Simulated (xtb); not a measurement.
# ZnBAsH$_{4}$: geometry relaxation (part 2 of 3)

Continued. System: ZnBAsH$_{4}$, SMILES B[AsH][ZnH]. Method: GFN1-xTB, GBSA solvent thf (xtb 6.7.1). The geometry was optimised with GFN1-xTB.

Geometry of the input (Å):
```
B  -1.1826  0.5755  -0.8567
As -0.3408  0.0813  0.8069
Zn 1.4671  -1.3400  0.5307
H  -1.9522  -0.1717  -1.3823
H  -1.1759  1.6856  -1.2972
H  0.5388  1.2860  0.9742
H  2.6455  -2.1167  1.2245
```

### Log, continued
```
 iter      E             dE          RMSdq      gap      omega  full diag
   1     -6.7572222 -0.675722E+01  0.110E-02    2.86       0.0  T
   2     -6.7572222  0.950901E-08  0.658E-03    2.86       5.7  T
   3     -6.7572212  0.997674E-06  0.814E-03    2.86       4.6  T
   4     -6.7572223 -0.111270E-05  0.909E-04    2.86      41.6  T
   5     -6.7572223 -0.386976E-09  0.170E-04    2.86     222.5  T
   6     -6.7572223 -0.142490E-09  0.222E-05    2.86    1698.7  T
     SCC iter.                  ...        0 min,  0.001 sec
     gradient                   ...        0 min,  0.004 sec
 * total energy  :    -6.7094780 Eh     change       -0.3363424E-04 Eh
   gradient norm :     0.0007366 Eh/α   predicted    -0.2543196E-04 ( -24.39%)
   displ. norm   :     0.0459871 α      lambda       -0.1222371E-04
   maximum displ.:     0.0281352 α      in ANC's #1, #4, #5, ...

........................................................................
.............................. CYCLE    7 ..............................
........................................................................

 iter      E             dE          RMSdq      gap      omega  full diag
   1     -6.7572015 -0.675720E+01  0.665E-03    2.86       0.0  T
   2     -6.7572014  0.161615E-06  0.485E-03    2.86       7.8  T
   3     -6.7572015 -0.128920E-06  0.461E-03    2.86       8.2  T
   4     -6.7572018 -0.253525E-06  0.127E-03    2.86      29.7  T
   5     -6.7572018 -0.103249E-07  0.257E-04    2.86     146.8  T
   6     -6.7572018 -0.407042E-09  0.284E-05    2.86    1330.3  T
   7     -6.7572018 -0.350120E-11  0.217E-06    2.86   17456.1  T
     SCC iter.                  ...        0 min,  0.002 sec
     gradient                   ...        0 min,  0.004 sec
 * total energy  :    -6.7094835 Eh     change       -0.5447898E-05 Eh
   gradient norm :     0.0005792 Eh/α   predicted    -0.6116032E-05 (  12.26%)
   displ. norm   :     0.0160610 α      lambda       -0.3144975E-05
   maximum displ.:     0.0089827 α      in ANC's #1, #4, #5, ...

........................................................................
.............................. CYCLE    8 ..............................
........................................................................

 iter      E             dE          RMSdq      gap      omega  full diag
   1     -6.7572126 -0.675721E+01  0.268E-03    2.86       0.0  T
   2     -6.7572125  0.408357E-07  0.248E-03    2.86      15.3  T
   3     -6.7572126 -0.829194E-07  0.139E-03    2.86      27.1  T
   4     -6.7572126 -0.250028E-07  0.328E-04    2.86     115.3  T
   5     -6.7572126 -0.430408E-09  0.634E-05    2.86     596.5  T
   6     -6.7572126 -0.190790E-10  0.811E-06    2.86    4662.9  T
     SCC iter.                  ...        0 min,  0.002 sec
     gradient                   ...        0 min,  0.004 sec
 * total energy  :    -6.7094865 Eh     change       -0.2993906E-05 Eh
   gradient norm :     0.0003344 Eh/α   predicted    -0.1572122E-05 ( -47.49%)
   displ. norm   :     0.0227040 α      lambda       -0.1963448E-05
   maximum displ.:     0.0191663 α      in ANC's #1, #2, #5, ...

   *** GEOMETRY OPTIMIZATION CONVERGED AFTER 8 ITERATIONS ***

------------------------------------------------------------------------
 total energy gain   :        -0.0000766 Eh       -0.0480 kcal/mol
 total RMSD          :         0.0551662 a0        0.0292 Å
 total power (kW/mol):        -0.0251259 (step)   -2.7522 (real)
------------------------------------------------------------------------

 ANCopt (total)                0 d,  0 h,  0 min,  0.073 sec
 optimizer setup                ...        0 min,  0.000 sec (  0.140%)
 model hessian                  ...        0 min,  0.000 sec (  0.372%)
 ANC generation                 ...        0 min,  0.000 sec (  0.192%)
 coordinate transformation      ...        0 min,  0.000 sec (  0.128%)
 single point calculation       ...        0 min,  0.070 sec ( 96.009%)
 optimization log               ...        0 min,  0.001 sec (  1.135%)
 hessian update                 ...        0 min,  0.000 sec (  0.106%)
 rational function              ...        0 min,  0.001 sec (  1.155%)

================
 final structure:
================
$coord
       -2.25136018151339        1.08274141136450       -1.63199991289143      b
       -0.61290814120251        0.16234554370373        1.47988863552100      as
        2.82551851316579       -2.54409969710814        1.05134374683753      zn
       -3.68899609120268       -0.35020665910043       -2.63179471854304      h
       -2.31638634114008        3.19842117394219       -2.43154163107711      h
        0.99351074442358        2.46639852750687        1.80935675431779      h
        5.05062149746926       -4.01560030030876        2.35474712583424      h
$end

 Bond Distances (Angstroems)
 ---------------------------
B1-As2=1.9237        B1-H4=1.1974         B1-H5=1.1973         As2-B1=1.9237        As2-Zn3=2.3267       As2-H6=1.4965
Zn3-As2=2.3267       Zn3-H7=1.5712        H4-B1=1.1974         H5-B1=1.1973         H6-As2=1.4965        H7-Zn3=1.5712
 B  H  Rav=1.1974 sigma=0.0000  Rmin=1.1973  Rmax=1.1974     2
 Zn H  Rav=1.5712 sigma=0.0000  Rmin=1.5712  Rmax=1.5712     1
 As H  Rav=1.4965 sigma=0.0000  Rmin=1.4965  Rmax=1.4965     1
 As B  Rav=1.9237 sigma=0.0000  Rmin=1.9237  Rmax=1.9237     1
 As Zn Rav=2.3267 sigma=0.0000  Rmin=2.3267  Rmax=2.3267     1

 selected bond angles (degree)
 --------------------
H4-B1-As2=120.28               H5-B1-As2=123.52               H5-B1-H4=114.69                Zn3-As2-B1=115.14
H6-As2-B1= 98.60               H6-As2-Zn3= 93.94              H7-Zn3-As2=148.04

 selected dihedral angles (degree)
 ---------------------------------
Zn3-As2-B1-H4= 78.92          Zn3-As2-B1-H5=244.16          H6-As2-B1-H4=177.41           H6-As2-B1-H5=342.65
H7-Zn3-As2-B1=177.01          H7-Zn3-As2-H6= 75.61
           -------------------------------------------------
          |                Final Singlepoint                |
           -------------------------------------------------

          ...................................................
          :                      SETUP                      :
          :.................................................:
          :  # basis functions                  26          :
          :  # atomic orbitals                  25          :
          :  # shells                           15          :
          :  # electrons                        14          :
          :  # halogen bonds                     0          :
          :  max. iterations                   250          :
          :  Hamiltonian                  GFN1-xTB          :
          :  restarted?                      false          :
          :  GBSA solvation                   true          :
          :  PC potential                    false          :
          :  electronic temp.          300.0000000     K    :
          :  accuracy                    1.0000000          :
          :  -> integral cutoff          0.2500000E+02      :
          :  -> integral neglect         0.1000000E-07      :
          :  -> SCF convergence          0.1000000E-05 Eh   :
          :  -> wf. convergence          0.2000000E-04 e    :
          :  Broyden damping             0.4000000          :
          :  net charge                          0          :
          :  unpaired electrons                  0          :
          ...................................................

 iter      E             dE          RMSdq      gap      omega  full diag
   1     -6.7572126 -0.675721E+01  0.795E-07    2.86       0.0  T
   2     -6.7572126 -0.888178E-15  0.841E-07    2.86   44922.9  T
   3     -6.7572126 -0.159872E-13  0.373E-07    2.86  100000.0  T

   *** convergence criteria satisfied after 3 iterations ***

         #    Occupation            Energy/Eh            Energy/eV
      -------------------------------------------------------------
         1        2.0000           -0.6974113             -18.9775
         2        2.0000           -0.5379253             -14.6377
         3        2.0000           -0.4797513             -13.0547
         4        2.0000           -0.4684816             -12.7480
         5        2.0000           -0.4356600             -11.8549
         6        2.0000           -0.4023794             -10.9493
         7        2.0000           -0.3789699             -10.3123 (HOMO)
         8                         -0.2738907              -7.4529 (LUMO)
         9                         -0.2094373              -5.6991
        10                         -0.1944256              -5.2906
        11                         -0.1518879              -4.1331
        12                         -0.0818948              -2.2285
       ...                                ...                  ...
        25                          1.0692782              29.0965
      -------------------------------------------------------------
                  HL-Gap            0.1050792 Eh            2.8594 eV
             Fermi-level           -0.3264303 Eh           -8.8826 eV

 SCC (total)                   0 d,  0 h,  0 min,  0.008 sec
 SCC setup                      ...        0 min,  0.001 sec (  7.027%)
 Dispersion                     ...        0 min,  0.000 sec (  0.493%)
 classical contributions        ...        0 min,  0.000 sec (  0.161%)
 integral evaluation            ...        0 min,  0.002 sec ( 28.224%)
 iterations                     ...        0 min,  0.001 sec ( 13.499%)
 molecular gradient             ...        0 min,  0.004 sec ( 47.977%)
 printout                       ...        0 min,  0.000 sec (  2.395%)

         :::::::::::::::::::::::::::::::::::::::::::::::::::::
         ::                     SUMMARY                     ::
         :::::::::::::::::::::::::::::::::::::::::::::::::::::
         :: total energy              -6.709486476413 Eh    ::
         :: total w/o Gsasa/hb        -6.691632088634 Eh    ::
         :: gradient norm              0.000346157507 Eh/a0 ::
         :: HOMO-LUMO gap              2.859350297376 eV    ::
         ::.................................................::
         :: SCC energy                -6.757212635758 Eh    ::
         :: -> electrostatic           0.006882786701 Eh    ::
         :: -> Gsolv                  -0.019764157364 Eh    ::
         ::    -> Gelec               -0.001909769585 Eh    ::
         ::    -> Gsasa               -0.020369435528 Eh    ::
         ::    -> Ghb                 -0.000333661160 Eh    ::
         ::    -> Gshift               0.002848708909 Eh    ::
         :: repulsion energy           0.049731108428 Eh    ::
         :: dispersion energy         -0.002004949082 Eh    ::
         :: halogen bond corr.         0.000000000000 Eh    ::
         :: add. restraining           0.000000000000 Eh    ::
         :: total charge               0.000000000000 e     ::
         :::::::::::::::::::::::::::::::::::::::::::::::::::::

           -------------------------------------------------
          |                Property Printout                |
           -------------------------------------------------

    * Orbital Energies and Occupations

         #    Occupation            Energy/Eh            Energy/eV
      -------------------------------------------------------------
         1        2.0000           -0.6974113             -18.9775
         2        2.0000           -0.5379253             -14.6377
         3        2.0000           -0.4797513             -13.0547
         4        2.0000           -0.4684816             -12.7480
         5        2.0000           -0.4356600             -11.8549
         6        2.0000           -0.4023794             -10.9493
         7        2.0000           -0.3789699             -10.3123 (HOMO)
         8                         -0.2738907              -7.4529 (LUMO)
         9                         -0.2094373              -5.6991
        10                         -0.1944256              -5.2906
        11                         -0.1518879              -4.1331
        12                         -0.0818948              -2.2285
        13                         -0.0678433              -1.8461
        14                         -0.0636128              -1.7310
        15                         -0.0541462              -1.4734
        16                         -0.0005395              -0.0147
        17                          0.0155310               0.4226
        18                          0.0525378               1.4296
       ...                                ...                  ...
        25                          1.0692782              29.0965
      -------------------------------------------------------------
                  HL-Gap            0.1050792 Eh            2.8594 eV
             Fermi-level           -0.3264303 Eh           -8.8826 eV

  Mulliken/CM5 charges         n(s)   n(p)   n(d)
     1b     0.06734 -0.20218   1.030  1.902  0.000
     2as    0.02883 -0.03708   1.773  3.145  0.053
     3zn    0.26721  0.32817   1.122  0.611  0.000
     4h    -0.09954  0.00243   1.100  0.000  0.000
     5h    -0.09211  0.00958   1.092  0.000  0.000
     6h    -0.01747  0.04818   1.017  0.000  0.000
     7h    -0.15427 -0.14909   1.154  0.000  0.000

Wiberg/Mayer (AO) data.
largest (>0.10) Wiberg bond orders for each atom

 ---------------------------------------------------------------------------
     #   Z sym  total        # sym  WBO       # sym  WBO       # sym  WBO
 ---------------------------------------------------------------------------
     1   5 b    3.436 --     2 as   1.307     4 h    0.951     5 h    0.946
                             3 zn   0.156
     2  33 as   3.287 --     1 b    1.307     3 zn   0.927     6 h    0.914
     3  30 zn   1.980 --     2 as   0.927     7 h    0.827     1 b    0.156
     4   1 h    0.993 --     1 b    0.951
     5   1 h    0.994 --     1 b    0.946
     6   1 h    1.003 --     2 as   0.914
     7   1 h    0.978 --     3 zn   0.827
 ---------------------------------------------------------------------------

Topologies differ in total number of bonds
Writing topology from bond orders to xtbtopo.mol

 dipole moment from electron density (au)
     X       Y       Z
   0.3905  -0.2136  -0.0929  total (Debye):    1.156

           -------------------------------------------------
          |                Geometry Summary                 |
           -------------------------------------------------

      molecular mass/u    :      155.1421681
   center of mass at/Å    :        0.3905693      -0.4814495       0.5493631
  moments of inertia/u·Å² :        0.3536351E+02   0.2564666E+03   0.2840079E+03
rotational constants/cm⁻¹ :        0.4766957E+00   0.6573033E-01   0.5935622E-01

 * 6 selected distances

     #   Z          #   Z                                           value/Å
     1   5 b        2  33 as                                      1.9237252
     2  33 as       3  30 zn                                      2.3266519 (max)
     1   5 b        4   1 h                                       1.1973595
     1   5 b        5   1 h                                       1.1973442 (min)
     2  33 as       6   1 h                                       1.4965327
     3  30 zn       7   1 h                                       1.5711537

 * 5 distinct bonds (by element types)

   Z      Z             #   av. dist./Å        max./Å        min./Å
   1 H    5 B           2     1.1973519     1.1973595     1.1973442
   1 H   30 Zn          1     1.5711537     1.5711537     1.5711537
   1 H   33 As          1     1.4965327     1.4965327     1.4965327
   5 B   33 As          1     1.9237252     1.9237252     1.9237252
  30 Zn  33 As          1     2.3266519     2.3266519     2.3266519

optimized geometry written to: xtbopt.coord

           -------------------------------------------------
          | TOTAL ENERGY               -6.709486476413 Eh   |
          | GRADIENT NORM               0.000346157507 Eh/α |
          | HOMO-LUMO GAP               2.859350297376 eV   |
           -------------------------------------------------

------------------------------------------------------------------------
------------------------------------------------------------------------
 total:
 *  cpu-time:     0 d,  0 h,  0 min,  0.101 sec
 * ratio c/w:     0.965 speedup
 SCF:
 *  cpu-time:     0 d,  0 h,  0 min,  0.010 sec
 * ratio c/w:     1.000 speedup
 ANC optimizer:
 *  cpu-time:     0 d,  0 h,  0 min,  0.079 sec
 * ratio c/w:     0.958 speedup
```

### Standard error
```
normal termination of xtb
```

### Trajectory as extended XYZ (Å, eV, eV/Å), 8 frames, from step=0 to step=7
```
7
Properties=species:S:1:pos:R:3 step=0 energy=-182.57235
B    -1.1826    0.5755   -0.8567
As   -0.3408    0.0813    0.8069
Zn    1.4671   -1.3400    0.5307
H    -1.9522   -0.1717   -1.3823
H    -1.1759    1.6856   -1.2972
H     0.5388    1.2860    0.9742
H     2.6455   -2.1167    1.2245
7
Properties=species:S:1:pos:R:3 step=1 energy=-182.57359
B    -1.1855    0.5803   -0.8577
As   -0.3361    0.0845    0.7989
Zn    1.4723   -1.3591    0.5410
H    -1.9564   -0.1677   -1.3841
H    -1.1816    1.6913   -1.3000
H     0.5273    1.2972    0.9737
H     2.6601   -2.1264    1.2281
7
Properties=species:S:1:pos:R:3 step=2 energy=-182.57273
B    -1.1748    0.5742   -0.8702
As   -0.3390    0.0865    0.7926
Zn    1.4813   -1.3523    0.5597
H    -1.9628   -0.1672   -1.3849
H    -1.2021    1.6955   -1.2919
H     0.5270    1.2947    0.9645
H     2.6704   -2.1315    1.2302
7
Properties=species:S:1:pos:R:3 step=3 energy=-182.57380
B    -1.1869    0.5765   -0.8631
As   -0.3367    0.0856    0.7905
Zn    1.4852   -1.3459    0.5654
H    -1.9584   -0.1725   -1.3922
H    -1.2061    1.6953   -1.2919
H     0.5306    1.2925    0.9600
H     2.6724   -2.1315    1.2314
7
Properties=species:S:1:pos:R:3 step=4 energy=-182.57328
B    -1.1878    0.5754   -0.8601
As   -0.3195    0.0834    0.7864
Zn    1.4785   -1.3597    0.5447
H    -1.9531   -0.1777   -1.3888
H    -1.2052    1.6919   -1.2904
H     0.5239    1.3084    0.9673
H     2.6631   -2.1217    1.2409
7
Properties=species:S:1:pos:R:3 step=5 energy=-182.57420
B    -1.1888    0.5753   -0.8613
As   -0.3253    0.0849    0.7872
Zn    1.4846   -1.3542    0.5498
H    -1.9529   -0.1792   -1.3903
H    -1.2106    1.6929   -1.2896
H     0.5262    1.3040    0.9627
H     2.6668   -2.1237    1.2416
7
Properties=species:S:1:pos:R:3 step=6 energy=-182.57435
B    -1.1904    0.5739   -0.8640
As   -0.3267    0.0850    0.7837
Zn    1.4942   -1.3454    0.5605
H    -1.9539   -0.1823   -1.3926
H    -1.2233    1.6937   -1.2878
H     0.5264    1.3020    0.9568
H     2.6738   -2.1270    1.2434
7
Properties=species:S:1:pos:R:3 step=7 energy=-182.57443
B    -1.1914    0.5730   -0.8636
As   -0.3243    0.0859    0.7831
Zn    1.4952   -1.3463    0.5564
H    -1.9521   -0.1853   -1.3927
H    -1.2258    1.6925   -1.2867
H     0.5257    1.3052    0.9575
H     2.6727   -2.1250    1.2461
```

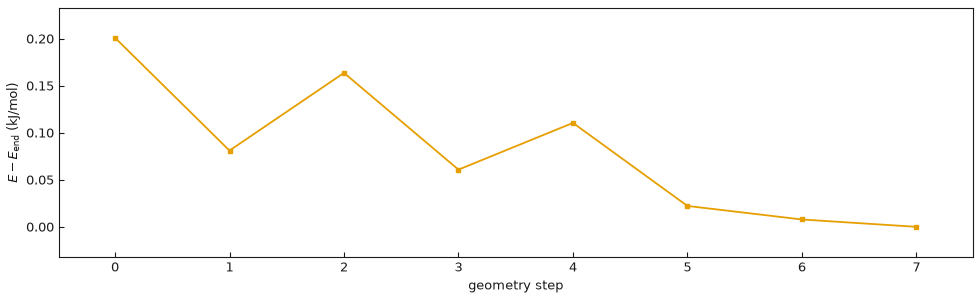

*Progress of the relaxation, step by step (steps are counted from 0).*

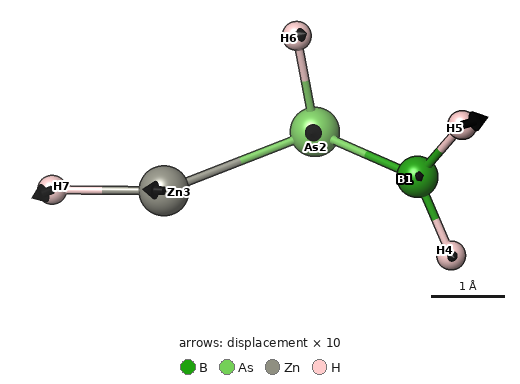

*The starting structure with the displacements as black arrows, magnified 10 times (ball-and-stick view, seen at a tilt). The two geometries are laid on each other by the best rigid fit.*

Over 7 geometry steps the energy falls by 0.20 kJ/mol. H5 moves most after the best rigid fit: 0.045 Å. Largest moves by element: H 0.045 Å, Zn 0.034 Å, As 0.029 Å, B 0.010 Å. Among the contacts that change: As2–Zn3 2.316 → 2.327 Å, B1–As2 1.929 → 1.924 Å, As2–H6 1.501 → 1.497 Å. (Atoms are counted from 1 in the order of the input.)

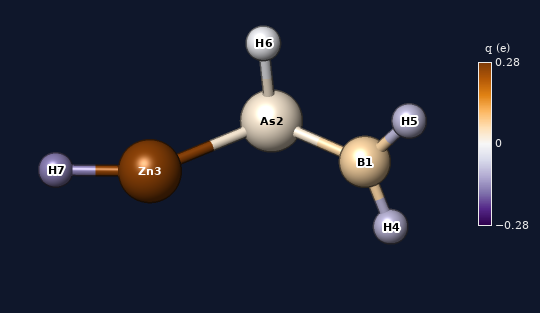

*Mulliken charges, as the colour of each atom (ball-and-stick view, seen on its broad side; atoms are numbered from 1 in the order of the input).*

By element: B +0.07, As +0.03, Zn +0.27 and H −0.15 to −0.02 e.
